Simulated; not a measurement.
Molecular dynamics, with input and output: BSiSbH3OF (part 1 of 4)

System: BSiSbH3OF.
Method: RKS B3LYP-D4/def2-SVP.

It belongs to a series of runs on one base structure; here: dynamics from the highest image of the converged band. Figures and captions count atoms from 1; the log counts them from 0 in places.

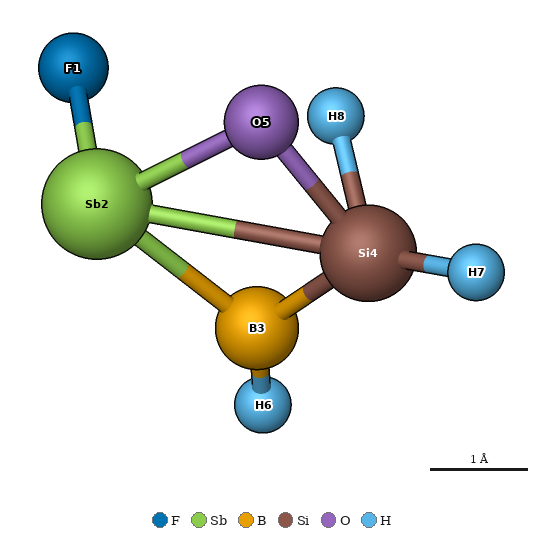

The starting structure (ball-and-stick view, seen at a tilt; atoms are numbered from 1 in the order of the input). Sticks mark near contacts.

The input:
```yaml
crystal:
  periodic: [false, false, false]
  atoms:
    - { symbol: F, position_ang: [-2.562417, -0.39861, 1.028778] }
    - { symbol: Sb, position_ang: [-1.550076, 0.843589, -0.085891] }
    - { symbol: B, position_ang: [0.531038, 0.848968, 0.833858] }
    - { symbol: Si, position_ang: [1.089545, -0.215249, -0.627697] }
    - { symbol: O, position_ang: [-0.579349, -0.640325, -1.24748] }
    - { symbol: H, position_ang: [1.005241, 1.323869, 1.825127] }
    - { symbol: H, position_ang: [2.151038, -0.511476, -1.622853] }
    - { symbol: H, position_ang: [0.007179, -1.307865, -0.159543] }
basis:
  gaussian: { orbitals: def2-SVP }
hamiltonian:
  xc: b3lyp
  dispersion: d4
md:
  timestep: 0.5
  n_steps: 200
  ensemble: nve
  temperature: 300.0
  initial_velocities: maxwell_boltzmann
  seed: 5031
```

Launch command:
```bash
dft run input.yaml --threads 2 --pin off --max-ram 3072MiB --backend cpu --events-out ev --progress --plain --runs-dir out
```

What the program printed:
```
Engine: dft, x86_64-unknown-linux-gnu
Functional definition: B3LYP
  parameter a0 = 0.2
  parameter ax = 0.72
  parameter ac = 0.81
  exchange = (1 - a0 - ax)*slater_x + ax*b88_x + a0*exact_x
  correlation = (1 - ac)*vwn_rpa_c + ac*lyp_c
1141 factors; integrals over basis functions are off by at most 3.0e-4 eV
mean field evaluation 1: about -19889.2463 eV, gradient 6.2e1 eV
mean field evaluation 2: about -19850.6947 eV, gradient 1.5e2 eV
mean field evaluation 4: about -19896.9648 eV, gradient 1.6e1 eV
mean field evaluation 8: about -19897.6141 eV, gradient 5.1e-1 eV
mean field evaluation 16: about -19897.6457 eV, gradient 1.3e-4 eV
mean field -19897.64565864 eV, -731.2249908466 hartree, gradient 3.6e-5 eV, S^2 0.000000; 0 other end points of the search recorded, 0 dependent functions left out
the calculation of the forces begins
reference -19897.64589568 eV, -731.2249995573 hartree; 31, 31 occupied and 70, 70 virtual orbitals, 1141 factors
md step     0: t =     0.00 fs  T =   300.0 K  F+E_penalty+E_count = -19898.02681097 eV  E_kin = 0.232668 eV  conserved = -19897.79414297 eV  (30 SCF iters)
these checks for a lower state are left out or cut short: starts, cluster_reference, orbital_swaps, neighbouring_geometries, increment
1141 factors; integrals over basis functions are off by at most 3.1e-4 eV
mean field -19897.64432753 eV, -731.2249419289 hartree, gradient 8.1e-6 eV, S^2 0.000000; 0 other end points of the search recorded, 0 dependent functions left out
the calculation of the forces begins
reference -19897.64456484 eV, -731.2249506498 hartree; 31, 31 occupied and 70, 70 virtual orbitals, 1141 factors
md step     1: t =     0.50 fs  T =   298.3 K  F+E_penalty+E_count = -19898.02544175 eV  E_kin = 0.231318 eV  conserved = -19897.79412398 eV  (36 SCF iters, 3 dispersion substeps)
[... from here on the SCF iterations and repeated set-up lines of each step are left out, up to the last step ...]
md step     2: t =     1.00 fs  T =   293.1 K  F+E_penalty+E_count = -19898.02138941 eV  E_kin = 0.227304 eV  conserved = -19897.79408538 eV  (37 SCF iters, 3 dispersion substeps)
md step     3: t =     1.50 fs  T =   285.2 K  F+E_penalty+E_count = -19898.01524159 eV  E_kin = 0.221207 eV  conserved = -19897.79403475 eV  (37 SCF iters, 3 dispersion substeps)
md step     4: t =     2.00 fs  T =   275.7 K  F+E_penalty+E_count = -19898.00779129 eV  E_kin = 0.213813 eV  conserved = -19897.79397834 eV  (36 SCF iters, 3 dispersion substeps)
md step     5: t =     2.50 fs  T =   265.6 K  F+E_penalty+E_count = -19897.99992450 eV  E_kin = 0.206001 eV  conserved = -19897.79392310 eV  (36 SCF iters, 3 dispersion substeps)
md step     6: t =     3.00 fs  T =   256.1 K  F+E_penalty+E_count = -19897.99251387 eV  E_kin = 0.198640 eV  conserved = -19897.79387423 eV  (36 SCF iters, 3 dispersion substeps)
md step     7: t =     3.50 fs  T =   248.2 K  F+E_penalty+E_count = -19897.98633622 eV  E_kin = 0.192501 eV  conserved = -19897.79383493 eV  (36 SCF iters, 3 dispersion substeps)
md step     8: t =     4.00 fs  T =   242.7 K  F+E_penalty+E_count = -19897.98201737 eV  E_kin = 0.188210 eV  conserved = -19897.79380712 eV  (35 SCF iters, 3 dispersion substeps)
md step     9: t =     4.50 fs  T =   240.1 K  F+E_penalty+E_count = -19897.98000381 eV  E_kin = 0.186213 eV  conserved = -19897.79379061 eV  (36 SCF iters, 3 dispersion substeps)
md step    10: t =     5.00 fs  T =   240.8 K  F+E_penalty+E_count = -19897.98056441 eV  E_kin = 0.186781 eV  conserved = -19897.79378351 eV  (36 SCF iters, 3 dispersion substeps)
md step    11: t =     5.50 fs  T =   245.0 K  F+E_penalty+E_count = -19897.98382079 eV  E_kin = 0.190038 eV  conserved = -19897.79378260 eV  (35 SCF iters, 3 dispersion substeps)
md step    12: t =     6.00 fs  T =   252.7 K  F+E_penalty+E_count = -19897.98980514 eV  E_kin = 0.196023 eV  conserved = -19897.79378253 eV  (35 SCF iters, 3 dispersion substeps)
md step    13: t =     6.50 fs  T =   264.0 K  F+E_penalty+E_count = -19897.99854690 eV  E_kin = 0.204770 eV  conserved = -19897.79377673 eV  (36 SCF iters, 3 dispersion substeps)
md step    14: t =     7.00 fs  T =   279.1 K  F+E_penalty+E_count = -19898.01018131 eV  E_kin = 0.216424 eV  conserved = -19897.79375704 eV  (36 SCF iters, 3 dispersion substeps)
md step    15: t =     7.50 fs  T =   298.3 K  F+E_penalty+E_count = -19898.02507585 eV  E_kin = 0.231358 eV  conserved = -19897.79371746 eV  (36 SCF iters, 3 dispersion substeps)
md step    16: t =     8.00 fs  T =   322.7 K  F+E_penalty+E_count = -19898.04394692 eV  E_kin = 0.250295 eV  conserved = -19897.79365149 eV  (31 SCF iters, 3 dispersion substeps)
md step    17: t =     8.50 fs  T =   353.8 K  F+E_penalty+E_count = -19898.06795526 eV  E_kin = 0.274398 eV  conserved = -19897.79355763 eV  (35 SCF iters, 3 dispersion substeps)
md step    18: t =     9.00 fs  T =   393.6 K  F+E_penalty+E_count = -19898.09873440 eV  E_kin = 0.305294 eV  conserved = -19897.79343997 eV  (36 SCF iters, 3 dispersion substeps)
md step    19: t =     9.50 fs  T =   444.9 K  F+E_penalty+E_count = -19898.13832594 eV  E_kin = 0.345015 eV  conserved = -19897.79331099 eV  (35 SCF iters, 3 dispersion substeps)
md step    20: t =    10.00 fs  T =   510.3 K  F+E_penalty+E_count = -19898.18899243 eV  E_kin = 0.395802 eV  conserved = -19897.79319090 eV  (35 SCF iters, 3 dispersion substeps)
md step    21: t =    10.50 fs  T =   592.9 K  F+E_penalty+E_count = -19898.25291153 eV  E_kin = 0.459806 eV  conserved = -19897.79310549 eV  (35 SCF iters, 3 dispersion substeps)
md step    22: t =    11.00 fs  T =   694.6 K  F+E_penalty+E_count = -19898.33178613 eV  E_kin = 0.538704 eV  conserved = -19897.79308172 eV  (35 SCF iters, 3 dispersion substeps)
md step    23: t =    11.50 fs  T =   816.6 K  F+E_penalty+E_count = -19898.42643817 eV  E_kin = 0.633296 eV  conserved = -19897.79314217 eV  (35 SCF iters, 3 dispersion substeps)
md step    24: t =    12.00 fs  T =   958.2 K  F+E_penalty+E_count = -19898.53646817 eV  E_kin = 0.743168 eV  conserved = -19897.79330056 eV  (35 SCF iters, 3 dispersion substeps)
md step    25: t =    12.50 fs  T =  1117.2 K  F+E_penalty+E_count = -19898.66005142 eV  E_kin = 0.866494 eV  conserved = -19897.79355782 eV  (35 SCF iters, 3 dispersion substeps)
md step    26: t =    13.00 fs  T =  1289.4 K  F+E_penalty+E_count = -19898.79392341 eV  E_kin = 1.000022 eV  conserved = -19897.79390163 eV  (35 SCF iters, 3 dispersion substeps)
md step    27: t =    13.50 fs  T =  1469.0 K  F+E_penalty+E_count = -19898.93356718 eV  E_kin = 1.139260 eV  conserved = -19897.79430678 eV  (35 SCF iters, 3 dispersion substeps)
md step    28: t =    14.00 fs  T =  1648.9 K  F+E_penalty+E_count = -19899.07358284 eV  E_kin = 1.278843 eV  conserved = -19897.79473957 eV  (35 SCF iters, 3 dispersion substeps)
md step    29: t =    14.50 fs  T =  1821.9 K  F+E_penalty+E_count = -19899.20818629 eV  E_kin = 1.413026 eV  conserved = -19897.79516039 eV  (35 SCF iters, 3 dispersion substeps)
md step    30: t =    15.00 fs  T =  1980.8 K  F+E_penalty+E_count = -19899.33177934 eV  E_kin = 1.536250 eV  conserved = -19897.79552950 eV  (35 SCF iters, 3 dispersion substeps)
md step    31: t =    15.50 fs  T =  2119.4 K  F+E_penalty+E_count = -19899.43950900 eV  E_kin = 1.643695 eV  conserved = -19897.79581356 eV  (35 SCF iters, 3 dispersion substeps)
md step    32: t =    16.00 fs  T =  2232.9 K  F+E_penalty+E_count = -19899.52773191 eV  E_kin = 1.731740 eV  conserved = -19897.79599187 eV  (34 SCF iters, 3 dispersion substeps)
md step    33: t =    16.50 fs  T =  2318.6 K  F+E_penalty+E_count = -19899.59429105 eV  E_kin = 1.798228 eV  conserved = -19897.79606327 eV  (35 SCF iters, 5 dispersion substeps)
md step    34: t =    17.00 fs  T =  2375.7 K  F+E_penalty+E_count = -19899.63854204 eV  E_kin = 1.842500 eV  conserved = -19897.79604178 eV  (32 SCF iters, 5 dispersion substeps)
md step    35: t =    17.50 fs  T =  2405.0 K  F+E_penalty+E_count = -19899.66117556 eV  E_kin = 1.865228 eV  conserved = -19897.79594793 eV  (35 SCF iters, 5 dispersion substeps)
md step    36: t =    18.00 fs  T =  2408.8 K  F+E_penalty+E_count = -19899.66394858 eV  E_kin = 1.868144 eV  conserved = -19897.79580437 eV  (34 SCF iters, 5 dispersion substeps)
md step    37: t =    18.50 fs  T =  2390.1 K  F+E_penalty+E_count = -19899.64933479 eV  E_kin = 1.853698 eV  conserved = -19897.79563708 eV  (34 SCF iters, 5 dispersion substeps)
md step    38: t =    19.00 fs  T =  2352.5 K  F+E_penalty+E_count = -19899.61998482 eV  E_kin = 1.824515 eV  conserved = -19897.79546976 eV  (34 SCF iters, 5 dispersion substeps)
md step    39: t =    19.50 fs  T =  2298.6 K  F+E_penalty+E_count = -19899.57803300 eV  E_kin = 1.782722 eV  conserved = -19897.79531095 eV  (34 SCF iters, 5 dispersion substeps)
md step    40: t =    20.00 fs  T =  2230.4 K  F+E_penalty+E_count = -19899.52493704 eV  E_kin = 1.729781 eV  conserved = -19897.79515601 eV  (34 SCF iters, 5 dispersion substeps)
md step    41: t =    20.50 fs  T =  2149.7 K  F+E_penalty+E_count = -19899.46224256 eV  E_kin = 1.667233 eV  conserved = -19897.79500970 eV  (34 SCF iters, 5 dispersion substeps)
md step    42: t =    21.00 fs  T =  2059.2 K  F+E_penalty+E_count = -19899.39194803 eV  E_kin = 1.597062 eV  conserved = -19897.79488601 eV  (34 SCF iters, 5 dispersion substeps)
md step    43: t =    21.50 fs  T =  1961.4 K  F+E_penalty+E_count = -19899.31599474 eV  E_kin = 1.521207 eV  conserved = -19897.79478793 eV  (34 SCF iters, 5 dispersion substeps)
md step    44: t =    22.00 fs  T =  1858.3 K  F+E_penalty+E_count = -19899.23590640 eV  E_kin = 1.441199 eV  conserved = -19897.79470709 eV  (34 SCF iters, 5 dispersion substeps)
md step    45: t =    22.50 fs  T =  1751.3 K  F+E_penalty+E_count = -19899.15285999 eV  E_kin = 1.358228 eV  conserved = -19897.79463227 eV  (34 SCF iters, 5 dispersion substeps)
md step    46: t =    23.00 fs  T =  1641.9 K  F+E_penalty+E_count = -19899.06791315 eV  E_kin = 1.273362 eV  conserved = -19897.79455100 eV  (34 SCF iters, 5 dispersion substeps)
md step    47: t =    23.50 fs  T =  1531.5 K  F+E_penalty+E_count = -19898.98222869 eV  E_kin = 1.187775 eV  conserved = -19897.79445389 eV  (34 SCF iters, 5 dispersion substeps)
md step    48: t =    24.00 fs  T =  1422.1 K  F+E_penalty+E_count = -19898.89723527 eV  E_kin = 1.102899 eV  conserved = -19897.79433661 eV  (34 SCF iters, 5 dispersion substeps)
md step    49: t =    24.50 fs  T =  1315.8 K  F+E_penalty+E_count = -19898.81470114 eV  E_kin = 1.020500 eV  conserved = -19897.79420082 eV  (34 SCF iters, 5 dispersion substeps)
md step    50: t =    25.00 fs  T =  1215.4 K  F+E_penalty+E_count = -19898.73670248 eV  E_kin = 0.942647 eV  conserved = -19897.79405594 eV  (35 SCF iters, 5 dispersion substeps)
md step    51: t =    25.50 fs  T =  1123.8 K  F+E_penalty+E_count = -19898.66547404 eV  E_kin = 0.871558 eV  conserved = -19897.79391602 eV  (34 SCF iters, 5 dispersion substeps)
md step    52: t =    26.00 fs  T =  1043.6 K  F+E_penalty+E_count = -19898.60317295 eV  E_kin = 0.809374 eV  conserved = -19897.79379908 eV  (35 SCF iters, 5 dispersion substeps)
md step    53: t =    26.50 fs  T =   977.2 K  F+E_penalty+E_count = -19898.55160400 eV  E_kin = 0.757884 eV  conserved = -19897.79371998 eV  (32 SCF iters, 5 dispersion substeps)
md step    54: t =    27.00 fs  T =   926.2 K  F+E_penalty+E_count = -19898.51199106 eV  E_kin = 0.718305 eV  conserved = -19897.79368615 eV  (36 SCF iters, 5 dispersion substeps)
md step    55: t =    27.50 fs  T =   891.2 K  F+E_penalty+E_count = -19898.48485660 eV  E_kin = 0.691161 eV  conserved = -19897.79369551 eV  (35 SCF iters, 5 dispersion substeps)
md step    56: t =    28.00 fs  T =   872.0 K  F+E_penalty+E_count = -19898.47002575 eV  E_kin = 0.676286 eV  conserved = -19897.79373932 eV  (35 SCF iters, 5 dispersion substeps)
md step    57: t =    28.50 fs  T =   867.6 K  F+E_penalty+E_count = -19898.46670056 eV  E_kin = 0.672893 eV  conserved = -19897.79380760 eV  (35 SCF iters, 5 dispersion substeps)
md step    58: t =    29.00 fs  T =   876.3 K  F+E_penalty+E_count = -19898.47351554 eV  E_kin = 0.679624 eV  conserved = -19897.79389180 eV  (37 SCF iters, 5 dispersion substeps)
md step    59: t =    29.50 fs  T =   895.7 K  F+E_penalty+E_count = -19898.48867355 eV  E_kin = 0.694695 eV  conserved = -19897.79397880 eV  (36 SCF iters, 5 dispersion substeps)
md step    60: t =    30.00 fs  T =   924.2 K  F+E_penalty+E_count = -19898.51081492 eV  E_kin = 0.716764 eV  conserved = -19897.79405070 eV  (36 SCF iters, 5 dispersion substeps)
md step    61: t =    30.50 fs  T =   961.9 K  F+E_penalty+E_count = -19898.54012787 eV  E_kin = 0.745984 eV  conserved = -19897.79414376 eV  (36 SCF iters, 5 dispersion substeps)
md step    62: t =    31.00 fs  T =  1008.6 K  F+E_penalty+E_count = -19898.57653848 eV  E_kin = 0.782228 eV  conserved = -19897.79431075 eV  (35 SCF iters, 5 dispersion substeps)
md step    63: t =    31.50 fs  T =  1061.4 K  F+E_penalty+E_count = -19898.61770064 eV  E_kin = 0.823144 eV  conserved = -19897.79455644 eV  (35 SCF iters, 5 dispersion substeps)
md step    64: t =    32.00 fs  T =  1115.3 K  F+E_penalty+E_count = -19898.65983245 eV  E_kin = 0.864966 eV  conserved = -19897.79486662 eV  (35 SCF iters, 5 dispersion substeps)
md step    65: t =    32.50 fs  T =  1164.9 K  F+E_penalty+E_count = -19898.69863035 eV  E_kin = 0.903428 eV  conserved = -19897.79520204 eV  (35 SCF iters, 5 dispersion substeps)
md step    66: t =    33.00 fs  T =  1204.9 K  F+E_penalty+E_count = -19898.72991380 eV  E_kin = 0.934440 eV  conserved = -19897.79547424 eV  (35 SCF iters, 5 dispersion substeps)
md step    67: t =    33.50 fs  T =  1231.8 K  F+E_penalty+E_count = -19898.75086070 eV  E_kin = 0.955316 eV  conserved = -19897.79554483 eV  (35 SCF iters, 5 dispersion substeps)
md step    68: t =    34.00 fs  T =  1246.4 K  F+E_penalty+E_count = -19898.76189881 eV  E_kin = 0.966629 eV  conserved = -19897.79527030 eV  (35 SCF iters, 5 dispersion substeps)
md step    69: t =    34.50 fs  T =  1255.9 K  F+E_penalty+E_count = -19898.76858648 eV  E_kin = 0.973996 eV  conserved = -19897.79459089 eV  (35 SCF iters, 5 dispersion substeps)
md step    70: t =    35.00 fs  T =  1274.7 K  F+E_penalty+E_count = -19898.78220023 eV  E_kin = 0.988568 eV  conserved = -19897.79363177 eV  (35 SCF iters, 5 dispersion substeps)
md step    71: t =    35.50 fs  T =  1321.5 K  F+E_penalty+E_count = -19898.81765840 eV  E_kin = 1.024931 eV  conserved = -19897.79272698 eV  (35 SCF iters, 5 dispersion substeps)
md step    72: t =    36.00 fs  T =  1413.5 K  F+E_penalty+E_count = -19898.88857300 eV  E_kin = 1.096289 eV  conserved = -19897.79228416 eV  (30 SCF iters, 5 dispersion substeps)
md step    73: t =    36.50 fs  T =  1558.8 K  F+E_penalty+E_count = -19899.00145690 eV  E_kin = 1.208932 eV  conserved = -19897.79252515 eV  (33 SCF iters, 5 dispersion substeps)
md step    74: t =    37.00 fs  T =  1752.7 K  F+E_penalty+E_count = -19899.15262256 eV  E_kin = 1.359298 eV  conserved = -19897.79332418 eV  (33 SCF iters, 5 dispersion substeps)
md step    75: t =    37.50 fs  T =  1980.0 K  F+E_penalty+E_count = -19899.32991168 eV  E_kin = 1.535598 eV  conserved = -19897.79431375 eV  (33 SCF iters, 5 dispersion substeps)
md step    76: t =    38.00 fs  T =  2221.2 K  F+E_penalty+E_count = -19899.51783459 eV  E_kin = 1.722672 eV  conserved = -19897.79516302 eV  (34 SCF iters, 5 dispersion substeps)
md step    77: t =    38.50 fs  T =  2458.4 K  F+E_penalty+E_count = -19899.70238115 eV  E_kin = 1.906605 eV  conserved = -19897.79577586 eV  (34 SCF iters, 5 dispersion substeps)
md step    78: t =    39.00 fs  T =  2677.5 K  F+E_penalty+E_count = -19899.87282087 eV  E_kin = 2.076580 eV  conserved = -19897.79624092 eV  (34 SCF iters, 5 dispersion substeps)
md step    79: t =    39.50 fs  T =  2868.0 K  F+E_penalty+E_count = -19900.02095642 eV  E_kin = 2.224299 eV  conserved = -19897.79665787 eV  (34 SCF iters, 5 dispersion substeps)
md step    80: t =    40.00 fs  T =  3021.0 K  F+E_penalty+E_count = -19900.14002953 eV  E_kin = 2.343003 eV  conserved = -19897.79702674 eV  (33 SCF iters, 5 dispersion substeps)
md step    81: t =    40.50 fs  T =  3129.9 K  F+E_penalty+E_count = -19900.22472061 eV  E_kin = 2.427444 eV  conserved = -19897.79727643 eV  (33 SCF iters, 5 dispersion substeps)
md step    82: t =    41.00 fs  T =  3191.1 K  F+E_penalty+E_count = -19900.27224988 eV  E_kin = 2.474906 eV  conserved = -19897.79734370 eV  (33 SCF iters, 5 dispersion substeps)
md step    83: t =    41.50 fs  T =  3208.6 K  F+E_penalty+E_count = -19900.28565505 eV  E_kin = 2.488426 eV  conserved = -19897.79722870 eV  (33 SCF iters, 5 dispersion substeps)
md step    84: t =    42.00 fs  T =  3191.1 K  F+E_penalty+E_count = -19900.27191000 eV  E_kin = 2.474862 eV  conserved = -19897.79704789 eV  (33 SCF iters, 5 dispersion substeps)
md step    85: t =    42.50 fs  T =  3123.9 K  F+E_penalty+E_count = -19900.21939227 eV  E_kin = 2.422744 eV  conserved = -19897.79664874 eV  (33 SCF iters, 5 dispersion substeps)
md step    86: t =    43.00 fs  T =  3015.5 K  F+E_penalty+E_count = -19900.13488401 eV  E_kin = 2.338679 eV  conserved = -19897.79620501 eV  (32 SCF iters, 5 dispersion substeps)
md step    87: t =    43.50 fs  T =  2878.7 K  F+E_penalty+E_count = -19900.02836535 eV  E_kin = 2.232592 eV  conserved = -19897.79577384 eV  (32 SCF iters, 5 dispersion substeps)
md step    88: t =    44.00 fs  T =  2722.9 K  F+E_penalty+E_count = -19899.90717676 eV  E_kin = 2.111806 eV  conserved = -19897.79537056 eV  (33 SCF iters, 5 dispersion substeps)
md step    89: t =    44.50 fs  T =  2556.5 K  F+E_penalty+E_count = -19899.77771681 eV  E_kin = 1.982714 eV  conserved = -19897.79500273 eV  (33 SCF iters, 5 dispersion substeps)
md step    90: t =    45.00 fs  T =  2386.7 K  F+E_penalty+E_count = -19899.64566818 eV  E_kin = 1.850994 eV  conserved = -19897.79467386 eV  (33 SCF iters, 5 dispersion substeps)
md step    91: t =    45.50 fs  T =  2219.9 K  F+E_penalty+E_count = -19899.51607579 eV  E_kin = 1.721691 eV  conserved = -19897.79438442 eV  (30 SCF iters, 5 dispersion substeps)
md step    92: t =    46.00 fs  T =  2062.1 K  F+E_penalty+E_count = -19899.39338045 eV  E_kin = 1.599244 eV  conserved = -19897.79413605 eV  (32 SCF iters, 5 dispersion substeps)
md step    93: t =    46.50 fs  T =  1918.0 K  F+E_penalty+E_count = -19899.28141782 eV  E_kin = 1.487489 eV  conserved = -19897.79392864 eV  (33 SCF iters, 5 dispersion substeps)
md step    94: t =    47.00 fs  T =  1791.8 K  F+E_penalty+E_count = -19899.18342081 eV  E_kin = 1.389661 eV  conserved = -19897.79376008 eV  (34 SCF iters, 5 dispersion substeps)
md step    95: t =    47.50 fs  T =  1687.1 K  F+E_penalty+E_count = -19899.10204039 eV  E_kin = 1.308412 eV  conserved = -19897.79362810 eV  (34 SCF iters, 5 dispersion substeps)
md step    96: t =    48.00 fs  T =  1606.4 K  F+E_penalty+E_count = -19899.03938044 eV  E_kin = 1.245850 eV  conserved = -19897.79353012 eV  (34 SCF iters, 5 dispersion substeps)
md step    97: t =    48.50 fs  T =  1551.9 K  F+E_penalty+E_count = -19898.99703894 eV  E_kin = 1.203575 eV  conserved = -19897.79346391 eV  (35 SCF iters, 5 dispersion substeps)
md step    98: t =    49.00 fs  T =  1525.0 K  F+E_penalty+E_count = -19898.97614339 eV  E_kin = 1.182715 eV  conserved = -19897.79342837 eV  (34 SCF iters, 5 dispersion substeps)
md step    99: t =    49.50 fs  T =  1526.6 K  F+E_penalty+E_count = -19898.97737206 eV  E_kin = 1.183948 eV  conserved = -19897.79342379 eV  (35 SCF iters, 5 dispersion substeps)
```

The B3LYP-D4/def2-SVP dynamics run behind this (8 atoms in its input) needed 4.2 min of wall time on 2 threads of AMD EPYC 9R45 (Zen 5), with a peak memory of 0.25 GiB. The host was shared, so the time is rough. The program was a development build.
